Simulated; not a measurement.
**C$_{3}$H$_{8}$OSi: molecular dynamics (part 1 of 6)**

System: C$_{3}$H$_{8}$OSi.
Method: RKS B3LYP/STO-3G.

It belongs to a series of runs on one base structure; here: dynamics from the start. Figures and captions count atoms from 1; the log counts them from 0 in places.

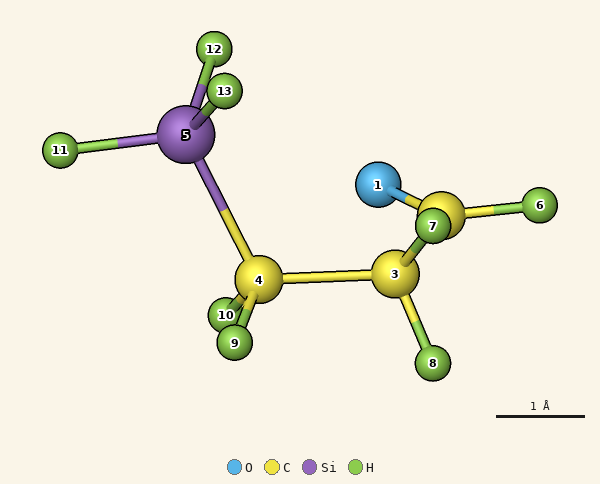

Figure 1. The input geometry (ball-and-stick view, seen at a tilt; atoms are numbered from 1 in the order of the input).

Input file:
```yaml
crystal:
  periodic: [false, false, false]
  atoms:
    - { symbol: O, position_ang: [-1.543799, 0.854774, 1.476452] }
    - { symbol: C, position_ang: [-0.506992, 0.247474, 1.821748] }
    - { symbol: C, position_ang: [0.749557, 0.028746, 0.911127] }
    - { symbol: C, position_ang: [0.546083, 0.525925, -0.553133] }
    - { symbol: Si, position_ang: [-0.564506, -0.575158, -1.608442] }
    - { symbol: H, position_ang: [-0.383033, -0.190166, 2.854346] }
    - { symbol: H, position_ang: [1.014342, -1.044876, 0.944466] }
    - { symbol: H, position_ang: [1.58869, 0.570567, 1.389861] }
    - { symbol: H, position_ang: [1.533964, 0.606013, -1.032922] }
    - { symbol: H, position_ang: [0.129472, 1.544374, -0.514451] }
    - { symbol: H, position_ang: [-0.688073, -0.009609, -2.931665] }
    - { symbol: H, position_ang: [-1.878602, -0.702455, -1.024874] }
    - { symbol: H, position_ang: [0.023296, -1.89031, -1.717612] }
basis:
  gaussian: { orbitals: STO-3G }
hamiltonian:
  xc: b3lyp
md:
  timestep: 0.5
  n_steps: 250
  ensemble: nve
  temperature: 1000.0
  initial_velocities: maxwell_boltzmann
  seed: 626846
  masses: [{ species: H, mass: 10.0 }]
scf:
  lower_state_search: "off"
```

Command:
```bash
dft run input.yaml --threads 1 --pin off --max-ram 2048MiB --backend cpu --events-out ev --progress --plain --runs-dir out
```

The program's output:
```
Engine: dft, aarch64-unknown-linux-gnu
Functional definition: B3LYP
  parameter a0 = 0.2
  parameter ax = 0.72
  parameter ac = 0.81
  exchange = (1 - a0 - ax)*slater_x + ax*b88_x + a0*exact_x
  correlation = (1 - ac)*vwn_rpa_c + ac*lyp_c
these checks for a lower state are left out or cut short: stability, starts, cluster_reference, orbital_swaps, neighbouring_geometries, increment
541 factors; integrals over basis functions are off by at most 1.7e-5 eV
mean field evaluation 1: about -13005.0182 eV, gradient 2.9e1 eV
mean field evaluation 2: about -12996.7983 eV, gradient 6.5e1 eV
mean field evaluation 4: about -13007.6237 eV, gradient 1.6e0 eV
mean field evaluation 8: about -13007.5513 eV, gradient 1.0e-1 eV
mean field evaluation 16: about -13007.5514 eV, gradient 3.8e-6 eV
mean field -13007.55136772 eV, -478.0186959289 hartree, gradient 3.8e-6 eV, S^2 0.000000; 0 other end points of the search recorded, 0 dependent functions left out
the calculation of the forces begins
reference -13007.55156079 eV, -478.0187030241 hartree; 24, 24 occupied and 13, 13 virtual orbitals, 541 factors
md step     0: t =     0.00 fs  T =  1000.0 K  F+E_penalty+E_count = -13007.55136772 eV  E_kin = 1.421860 eV  conserved = -13006.12950774 eV  (14 SCF iters)
these checks for a lower state are left out or cut short: stability, starts, cluster_reference, orbital_swaps, neighbouring_geometries, increment
541 factors; integrals over basis functions are off by at most 1.8e-5 eV
mean field -13007.54501756 eV, -478.0184625645 hartree, gradient 2.1e-6 eV, S^2 0.000000; 0 other end points of the search recorded, 0 dependent functions left out
the calculation of the forces begins
reference -13007.54521074 eV, -478.0184696638 hartree; 24, 24 occupied and 13, 13 virtual orbitals, 541 factors
md step     1: t =     0.50 fs  T =   995.5 K  F+E_penalty+E_count = -13007.54501756 eV  E_kin = 1.415517 eV  conserved = -13006.12950102 eV  (20 SCF iters)
[... from here on the SCF iterations and repeated set-up lines of each step are left out, up to the last step ...]
md step     2: t =     1.00 fs  T =   982.4 K  F+E_penalty+E_count = -13007.52633194 eV  E_kin = 1.396874 eV  conserved = -13006.12945826 eV  (20 SCF iters)
md step     3: t =     1.50 fs  T =   961.2 K  F+E_penalty+E_count = -13007.49603542 eV  E_kin = 1.366655 eV  conserved = -13006.12938014 eV  (20 SCF iters)
md step     4: t =     2.00 fs  T =   932.7 K  F+E_penalty+E_count = -13007.45540914 eV  E_kin = 1.326139 eV  conserved = -13006.12927044 eV  (20 SCF iters)
md step     5: t =     2.50 fs  T =   898.2 K  F+E_penalty+E_count = -13007.40622814 eV  E_kin = 1.277092 eV  conserved = -13006.12913604 eV  (20 SCF iters)
md step     6: t =     3.00 fs  T =   859.2 K  F+E_penalty+E_count = -13007.35064978 eV  E_kin = 1.221663 eV  conserved = -13006.12898676 eV  (20 SCF iters)
md step     7: t =     3.50 fs  T =   817.4 K  F+E_penalty+E_count = -13007.29105899 eV  E_kin = 1.162225 eV  conserved = -13006.12883432 eV  (20 SCF iters)
md step     8: t =     4.00 fs  T =   774.5 K  F+E_penalty+E_count = -13007.22988443 eV  E_kin = 1.101193 eV  conserved = -13006.12869101 eV  (20 SCF iters)
md step     9: t =     4.50 fs  T =   732.0 K  F+E_penalty+E_count = -13007.16940582 eV  E_kin = 1.040838 eV  conserved = -13006.12856817 eV  (20 SCF iters)
md step    10: t =     5.00 fs  T =   691.4 K  F+E_penalty+E_count = -13007.11157694 eV  E_kin = 0.983102 eV  conserved = -13006.12847463 eV  (14 SCF iters)
md step    11: t =     5.50 fs  T =   653.7 K  F+E_penalty+E_count = -13007.05788774 eV  E_kin = 0.929472 eV  conserved = -13006.12841549 eV  (14 SCF iters)
md step    12: t =     6.00 fs  T =   619.5 K  F+E_penalty+E_count = -13007.00928391 eV  E_kin = 0.880893 eV  conserved = -13006.12839136 eV  (14 SCF iters)
md step    13: t =     6.50 fs  T =   589.2 K  F+E_penalty+E_count = -13006.96615355 eV  E_kin = 0.837754 eV  conserved = -13006.12839918 eV  (14 SCF iters)
md step    14: t =     7.00 fs  T =   562.6 K  F+E_penalty+E_count = -13006.92837618 eV  E_kin = 0.799944 eV  conserved = -13006.12843236 eV  (14 SCF iters)
md step    15: t =     7.50 fs  T =   539.4 K  F+E_penalty+E_count = -13006.89542386 eV  E_kin = 0.766942 eV  conserved = -13006.12848227 eV  (14 SCF iters)
md step    16: t =     8.00 fs  T =   519.0 K  F+E_penalty+E_count = -13006.86649366 eV  E_kin = 0.737954 eV  conserved = -13006.12853978 eV  (14 SCF iters)
md step    17: t =     8.50 fs  T =   500.8 K  F+E_penalty+E_count = -13006.84065010 eV  E_kin = 0.712053 eV  conserved = -13006.12859676 eV  (14 SCF iters)
md step    18: t =     9.00 fs  T =   484.1 K  F+E_penalty+E_count = -13006.81695660 eV  E_kin = 0.688311 eV  conserved = -13006.12864607 eV  (14 SCF iters)
md step    19: t =     9.50 fs  T =   468.3 K  F+E_penalty+E_count = -13006.79458506 eV  E_kin = 0.665902 eV  conserved = -13006.12868326 eV  (14 SCF iters)
md step    20: t =    10.00 fs  T =   453.1 K  F+E_penalty+E_count = -13006.77289137 eV  E_kin = 0.644185 eV  conserved = -13006.12870589 eV  (14 SCF iters)
md step    21: t =    10.50 fs  T =   438.0 K  F+E_penalty+E_count = -13006.75145810 eV  E_kin = 0.622745 eV  conserved = -13006.12871346 eV  (14 SCF iters)
md step    22: t =    11.00 fs  T =   423.0 K  F+E_penalty+E_count = -13006.73010620 eV  E_kin = 0.601399 eV  conserved = -13006.12870731 eV  (14 SCF iters)
md step    23: t =    11.50 fs  T =   408.1 K  F+E_penalty+E_count = -13006.70888002 eV  E_kin = 0.580191 eV  conserved = -13006.12868925 eV  (14 SCF iters)
md step    24: t =    12.00 fs  T =   393.4 K  F+E_penalty+E_count = -13006.68801570 eV  E_kin = 0.559353 eV  conserved = -13006.12866227 eV  (14 SCF iters)
md step    25: t =    12.50 fs  T =   379.3 K  F+E_penalty+E_count = -13006.66789617 eV  E_kin = 0.539266 eV  conserved = -13006.12863000 eV  (14 SCF iters)
md step    26: t =    13.00 fs  T =   366.0 K  F+E_penalty+E_count = -13006.64899954 eV  E_kin = 0.520404 eV  conserved = -13006.12859556 eV  (14 SCF iters)
md step    27: t =    13.50 fs  T =   354.0 K  F+E_penalty+E_count = -13006.63184793 eV  E_kin = 0.503286 eV  conserved = -13006.12856184 eV  (14 SCF iters)
md step    28: t =    14.00 fs  T =   343.5 K  F+E_penalty+E_count = -13006.61695897 eV  E_kin = 0.488427 eV  conserved = -13006.12853170 eV  (14 SCF iters)
md step    29: t =    14.50 fs  T =   335.0 K  F+E_penalty+E_count = -13006.60480253 eV  E_kin = 0.476295 eV  conserved = -13006.12850711 eV  (14 SCF iters)
md step    30: t =    15.00 fs  T =   328.6 K  F+E_penalty+E_count = -13006.59576672 eV  E_kin = 0.467277 eV  conserved = -13006.12848953 eV  (14 SCF iters)
md step    31: t =    15.50 fs  T =   324.7 K  F+E_penalty+E_count = -13006.59013300 eV  E_kin = 0.461653 eV  conserved = -13006.12847961 eV  (14 SCF iters)
md step    32: t =    16.00 fs  T =   323.2 K  F+E_penalty+E_count = -13006.58806212 eV  E_kin = 0.459584 eV  conserved = -13006.12847797 eV  (14 SCF iters)
md step    33: t =    16.50 fs  T =   324.3 K  F+E_penalty+E_count = -13006.58958793 eV  E_kin = 0.461104 eV  conserved = -13006.12848398 eV  (14 SCF iters)
md step    34: t =    17.00 fs  T =   327.8 K  F+E_penalty+E_count = -13006.59462185 eV  E_kin = 0.466125 eV  conserved = -13006.12849699 eV  (14 SCF iters)
md step    35: t =    17.50 fs  T =   333.7 K  F+E_penalty+E_count = -13006.60296245 eV  E_kin = 0.474446 eV  conserved = -13006.12851603 eV  (14 SCF iters)
md step    36: t =    18.00 fs  T =   341.6 K  F+E_penalty+E_count = -13006.61431273 eV  E_kin = 0.485770 eV  conserved = -13006.12854303 eV  (14 SCF iters)
md step    37: t =    18.50 fs  T =   351.5 K  F+E_penalty+E_count = -13006.62828451 eV  E_kin = 0.499713 eV  conserved = -13006.12857103 eV  (14 SCF iters)
md step    38: t =    19.00 fs  T =   362.8 K  F+E_penalty+E_count = -13006.64443241 eV  E_kin = 0.515830 eV  conserved = -13006.12860206 eV  (14 SCF iters)
md step    39: t =    19.50 fs  T =   375.3 K  F+E_penalty+E_count = -13006.66225694 eV  E_kin = 0.533622 eV  conserved = -13006.12863543 eV  (14 SCF iters)
md step    40: t =    20.00 fs  T =   388.6 K  F+E_penalty+E_count = -13006.68122010 eV  E_kin = 0.552550 eV  conserved = -13006.12867051 eV  (20 SCF iters)
md step    41: t =    20.50 fs  T =   402.3 K  F+E_penalty+E_count = -13006.70075634 eV  E_kin = 0.572050 eV  conserved = -13006.12870680 eV  (20 SCF iters)
md step    42: t =    21.00 fs  T =   416.0 K  F+E_penalty+E_count = -13006.72028243 eV  E_kin = 0.591539 eV  conserved = -13006.12874375 eV  (20 SCF iters)
md step    43: t =    21.50 fs  T =   429.3 K  F+E_penalty+E_count = -13006.73920788 eV  E_kin = 0.610427 eV  conserved = -13006.12878060 eV  (20 SCF iters)
md step    44: t =    22.00 fs  T =   441.8 K  F+E_penalty+E_count = -13006.75694791 eV  E_kin = 0.628131 eV  conserved = -13006.12881656 eV  (20 SCF iters)
md step    45: t =    22.50 fs  T =   453.0 K  F+E_penalty+E_count = -13006.77293957 eV  E_kin = 0.644089 eV  conserved = -13006.12885042 eV  (20 SCF iters)
md step    46: t =    23.00 fs  T =   462.6 K  F+E_penalty+E_count = -13006.78666334 eV  E_kin = 0.657783 eV  conserved = -13006.12888069 eV  (20 SCF iters)
md step    47: t =    23.50 fs  T =   470.3 K  F+E_penalty+E_count = -13006.79766833 eV  E_kin = 0.668764 eV  conserved = -13006.12890456 eV  (20 SCF iters)
md step    48: t =    24.00 fs  T =   475.9 K  F+E_penalty+E_count = -13006.80560559 eV  E_kin = 0.676685 eV  conserved = -13006.12892055 eV  (20 SCF iters)
md step    49: t =    24.50 fs  T =   479.2 K  F+E_penalty+E_count = -13006.81025861 eV  E_kin = 0.681332 eV  conserved = -13006.12892646 eV  (20 SCF iters)
md step    50: t =    25.00 fs  T =   480.1 K  F+E_penalty+E_count = -13006.81157572 eV  E_kin = 0.682655 eV  conserved = -13006.12892053 eV  (20 SCF iters)
md step    51: t =    25.50 fs  T =   478.8 K  F+E_penalty+E_count = -13006.80969502 eV  E_kin = 0.680793 eV  conserved = -13006.12890155 eV  (20 SCF iters)
md step    52: t =    26.00 fs  T =   475.5 K  F+E_penalty+E_count = -13006.80495885 eV  E_kin = 0.676089 eV  conserved = -13006.12886990 eV  (20 SCF iters)
md step    53: t =    26.50 fs  T =   470.6 K  F+E_penalty+E_count = -13006.79790919 eV  E_kin = 0.669082 eV  conserved = -13006.12882691 eV  (20 SCF iters)
md step    54: t =    27.00 fs  T =   464.5 K  F+E_penalty+E_count = -13006.78926287 eV  E_kin = 0.660487 eV  conserved = -13006.12877546 eV  (14 SCF iters)
md step    55: t =    27.50 fs  T =   458.0 K  F+E_penalty+E_count = -13006.77986248 eV  E_kin = 0.651142 eV  conserved = -13006.12872010 eV  (14 SCF iters)
md step    56: t =    28.00 fs  T =   451.5 K  F+E_penalty+E_count = -13006.77060448 eV  E_kin = 0.641938 eV  conserved = -13006.12866664 eV  (14 SCF iters)
md step    57: t =    28.50 fs  T =   445.7 K  F+E_penalty+E_count = -13006.76235035 eV  E_kin = 0.633730 eV  conserved = -13006.12862077 eV  (14 SCF iters)
md step    58: t =    29.00 fs  T =   441.1 K  F+E_penalty+E_count = -13006.75583294 eV  E_kin = 0.627245 eV  conserved = -13006.12858770 eV  (14 SCF iters)
md step    59: t =    29.50 fs  T =   438.2 K  F+E_penalty+E_count = -13006.75157225 eV  E_kin = 0.623000 eV  conserved = -13006.12857269 eV  (14 SCF iters)
md step    60: t =    30.00 fs  T =   436.9 K  F+E_penalty+E_count = -13006.74980940 eV  E_kin = 0.621233 eV  conserved = -13006.12857688 eV  (14 SCF iters)
md step    61: t =    30.50 fs  T =   437.4 K  F+E_penalty+E_count = -13006.75048233 eV  E_kin = 0.621883 eV  conserved = -13006.12859941 eV  (14 SCF iters)
md step    62: t =    31.00 fs  T =   439.3 K  F+E_penalty+E_count = -13006.75324071 eV  E_kin = 0.624604 eV  conserved = -13006.12863644 eV  (14 SCF iters)
md step    63: t =    31.50 fs  T =   442.3 K  F+E_penalty+E_count = -13006.75750453 eV  E_kin = 0.628822 eV  conserved = -13006.12868244 eV  (14 SCF iters)
md step    64: t =    32.00 fs  T =   445.8 K  F+E_penalty+E_count = -13006.76255394 eV  E_kin = 0.633824 eV  conserved = -13006.12873016 eV  (14 SCF iters)
md step    65: t =    32.50 fs  T =   449.3 K  F+E_penalty+E_count = -13006.76763893 eV  E_kin = 0.638866 eV  conserved = -13006.12877280 eV  (14 SCF iters)
md step    66: t =    33.00 fs  T =   452.4 K  F+E_penalty+E_count = -13006.77208701 eV  E_kin = 0.643283 eV  conserved = -13006.12880423 eV  (14 SCF iters)
md step    67: t =    33.50 fs  T =   454.7 K  F+E_penalty+E_count = -13006.77539292 eV  E_kin = 0.646574 eV  conserved = -13006.12881847 eV  (14 SCF iters)
md step    68: t =    34.00 fs  T =   456.1 K  F+E_penalty+E_count = -13006.77728837 eV  E_kin = 0.648470 eV  conserved = -13006.12881857 eV  (14 SCF iters)
md step    69: t =    34.50 fs  T =   456.4 K  F+E_penalty+E_count = -13006.77775386 eV  E_kin = 0.648951 eV  conserved = -13006.12880303 eV  (13 SCF iters)
md step    70: t =    35.00 fs  T =   455.9 K  F+E_penalty+E_count = -13006.77701849 eV  E_kin = 0.648244 eV  conserved = -13006.12877496 eV  (13 SCF iters)
md step    71: t =    35.50 fs  T =   454.9 K  F+E_penalty+E_count = -13006.77551731 eV  E_kin = 0.646780 eV  conserved = -13006.12873721 eV  (13 SCF iters)
md step    72: t =    36.00 fs  T =   453.7 K  F+E_penalty+E_count = -13006.77383681 eV  E_kin = 0.645142 eV  conserved = -13006.12869451 eV  (13 SCF iters)
md step    73: t =    36.50 fs  T =   452.9 K  F+E_penalty+E_count = -13006.77264805 eV  E_kin = 0.643997 eV  conserved = -13006.12865089 eV  (13 SCF iters)
md step    74: t =    37.00 fs  T =   453.0 K  F+E_penalty+E_count = -13006.77264400 eV  E_kin = 0.644034 eV  conserved = -13006.12860986 eV  (13 SCF iters)
md step    75: t =    37.50 fs  T =   454.3 K  F+E_penalty+E_count = -13006.77448477 eV  E_kin = 0.645911 eV  conserved = -13006.12857384 eV  (13 SCF iters)
md step    76: t =    38.00 fs  T =   457.3 K  F+E_penalty+E_count = -13006.77875647 eV  E_kin = 0.650212 eV  conserved = -13006.12854479 eV  (13 SCF iters)
md step    77: t =    38.50 fs  T =   462.4 K  F+E_penalty+E_count = -13006.78594112 eV  E_kin = 0.657418 eV  conserved = -13006.12852323 eV  (14 SCF iters)
md step    78: t =    39.00 fs  T =   469.7 K  F+E_penalty+E_count = -13006.79640052 eV  E_kin = 0.667890 eV  conserved = -13006.12851025 eV  (19 SCF iters)
md step    79: t =    39.50 fs  T =   479.6 K  F+E_penalty+E_count = -13006.81036430 eV  E_kin = 0.681858 eV  conserved = -13006.12850597 eV  (19 SCF iters)
md step    80: t =    40.00 fs  T =   491.9 K  F+E_penalty+E_count = -13006.82792478 eV  E_kin = 0.699414 eV  conserved = -13006.12851064 eV  (19 SCF iters)
md step    81: t =    40.50 fs  T =   506.7 K  F+E_penalty+E_count = -13006.84903158 eV  E_kin = 0.720507 eV  conserved = -13006.12852432 eV  (19 SCF iters)
md step    82: t =    41.00 fs  T =   523.9 K  F+E_penalty+E_count = -13006.87348688 eV  E_kin = 0.744939 eV  conserved = -13006.12854762 eV  (19 SCF iters)
md step    83: t =    41.50 fs  T =   543.2 K  F+E_penalty+E_count = -13006.90093832 eV  E_kin = 0.772358 eV  conserved = -13006.12858080 eV  (19 SCF iters)
md step    84: t =    42.00 fs  T =   564.2 K  F+E_penalty+E_count = -13006.93087409 eV  E_kin = 0.802250 eV  conserved = -13006.12862412 eV  (19 SCF iters)
md step    85: t =    42.50 fs  T =   586.5 K  F+E_penalty+E_count = -13006.96262076 eV  E_kin = 0.833943 eV  conserved = -13006.12867732 eV  (19 SCF iters)
md step    86: t =    43.00 fs  T =   609.5 K  F+E_penalty+E_count = -13006.99534892 eV  E_kin = 0.866609 eV  conserved = -13006.12873949 eV  (19 SCF iters)
md step    87: t =    43.50 fs  T =   632.5 K  F+E_penalty+E_count = -13007.02808989 eV  E_kin = 0.899281 eV  conserved = -13006.12880852 eV  (19 SCF iters)
md step    88: t =    44.00 fs  T =   654.7 K  F+E_penalty+E_count = -13007.05976786 eV  E_kin = 0.930886 eV  conserved = -13006.12888137 eV  (19 SCF iters)
md step    89: t =    44.50 fs  T =   675.4 K  F+E_penalty+E_count = -13007.08924834 eV  E_kin = 0.960294 eV  conserved = -13006.12895434 eV  (19 SCF iters)
md step    90: t =    45.00 fs  T =   693.7 K  F+E_penalty+E_count = -13007.11540080 eV  E_kin = 0.986379 eV  conserved = -13006.12902214 eV  (19 SCF iters)
md step    91: t =    45.50 fs  T =   709.0 K  F+E_penalty+E_count = -13007.13717560 eV  E_kin = 1.008095 eV  conserved = -13006.12908022 eV  (19 SCF iters)
md step    92: t =    46.00 fs  T =   720.6 K  F+E_penalty+E_count = -13007.15368112 eV  E_kin = 1.024558 eV  conserved = -13006.12912339 eV  (19 SCF iters)
md step    93: t =    46.50 fs  T =   728.0 K  F+E_penalty+E_count = -13007.16425860 eV  E_kin = 1.035110 eV  conserved = -13006.12914824 eV  (19 SCF iters)
md step    94: t =    47.00 fs  T =   731.0 K  F+E_penalty+E_count = -13007.16853661 eV  E_kin = 1.039384 eV  conserved = -13006.12915237 eV  (19 SCF iters)
md step    95: t =    47.50 fs  T =   729.6 K  F+E_penalty+E_count = -13007.16646075 eV  E_kin = 1.037324 eV  conserved = -13006.12913637 eV  (19 SCF iters)
md step    96: t =    48.00 fs  T =   723.8 K  F+E_penalty+E_count = -13007.15828620 eV  E_kin = 1.029183 eV  conserved = -13006.12910311 eV  (19 SCF iters)
md step    97: t =    48.50 fs  T =   714.2 K  F+E_penalty+E_count = -13007.14453398 eV  E_kin = 1.015476 eV  conserved = -13006.12905770 eV  (19 SCF iters)
md step    98: t =    49.00 fs  T =   701.1 K  F+E_penalty+E_count = -13007.12591409 eV  E_kin = 0.996908 eV  conserved = -13006.12900609 eV  (19 SCF iters)
md step    99: t =    49.50 fs  T =   685.2 K  F+E_penalty+E_count = -13007.10322896 eV  E_kin = 0.974274 eV  conserved = -13006.12895519 eV  (19 SCF iters)
md step   100: t =    50.00 fs  T =   667.0 K  F+E_penalty+E_count = -13007.07727018 eV  E_kin = 0.948359 eV  conserved = -13006.12891075 eV  (19 SCF iters)
md step   101: t =    50.50 fs  T =   646.9 K  F+E_penalty+E_count = -13007.04873030 eV  E_kin = 0.919853 eV  conserved = -13006.12887686 eV  (19 SCF iters)
md step   102: t =    51.00 fs  T =   625.4 K  F+E_penalty+E_count = -13007.01814341 eV  E_kin = 0.889289 eV  conserved = -13006.12885431 eV  (19 SCF iters)
md step   103: t =    51.50 fs  T =   602.8 K  F+E_penalty+E_count = -13006.98586857 eV  E_kin = 0.857027 eV  conserved = -13006.12884162 eV  (19 SCF iters)
md step   104: t =    52.00 fs  T =   579.0 K  F+E_penalty+E_count = -13006.95211339 eV  E_kin = 0.823279 eV  conserved = -13006.12883428 eV  (19 SCF iters)
md step   105: t =    52.50 fs  T =   554.3 K  F+E_penalty+E_count = -13006.91699671 eV  E_kin = 0.788169 eV  conserved = -13006.12882772 eV  (19 SCF iters)
md step   106: t =    53.00 fs  T =   528.8 K  F+E_penalty+E_count = -13006.88062790 eV  E_kin = 0.751812 eV  conserved = -13006.12881618 eV  (19 SCF iters)
md step   107: t =    53.50 fs  T =   502.4 K  F+E_penalty+E_count = -13006.84319257 eV  E_kin = 0.714398 eV  conserved = -13006.12879468 eV  (19 SCF iters)
md step   108: t =    54.00 fs  T =   475.6 K  F+E_penalty+E_count = -13006.80502357 eV  E_kin = 0.676263 eV  conserved = -13006.12876091 eV  (20 SCF iters)
md step   109: t =    54.50 fs  T =   448.7 K  F+E_penalty+E_count = -13006.76664069 eV  E_kin = 0.637926 eV  conserved = -13006.12871422 eV  (20 SCF iters)
md step   110: t =    55.00 fs  T =   422.1 K  F+E_penalty+E_count = -13006.72875674 eV  E_kin = 0.600100 eV  conserved = -13006.12865704 eV  (13 SCF iters)
md step   111: t =    55.50 fs  T =   396.4 K  F+E_penalty+E_count = -13006.69224387 eV  E_kin = 0.563650 eV  conserved = -13006.12859349 eV  (13 SCF iters)
md step   112: t =    56.00 fs  T =   372.4 K  F+E_penalty+E_count = -13006.65806958 eV  E_kin = 0.529540 eV  conserved = -13006.12852932 eV  (13 SCF iters)
md step   113: t =    56.50 fs  T =   350.8 K  F+E_penalty+E_count = -13006.62721030 eV  E_kin = 0.498740 eV  conserved = -13006.12847064 eV  (13 SCF iters)
md step   114: t =    57.00 fs  T =   332.1 K  F+E_penalty+E_count = -13006.60055726 eV  E_kin = 0.472134 eV  conserved = -13006.12842324 eV  (13 SCF iters)
md step   115: t =    57.50 fs  T =   316.8 K  F+E_penalty+E_count = -13006.57882764 eV  E_kin = 0.450436 eV  conserved = -13006.12839171 eV  (13 SCF iters)
md step   116: t =    58.00 fs  T =   305.3 K  F+E_penalty+E_count = -13006.56249356 eV  E_kin = 0.434115 eV  conserved = -13006.12837889 eV  (13 SCF iters)
```

Run time: the B3LYP/STO-3G dynamics run behind this (13 atoms in its input) took 7.9 min of wall time on one thread of Arm Neoverse V1. The host was shared with other jobs. The program was a development build.
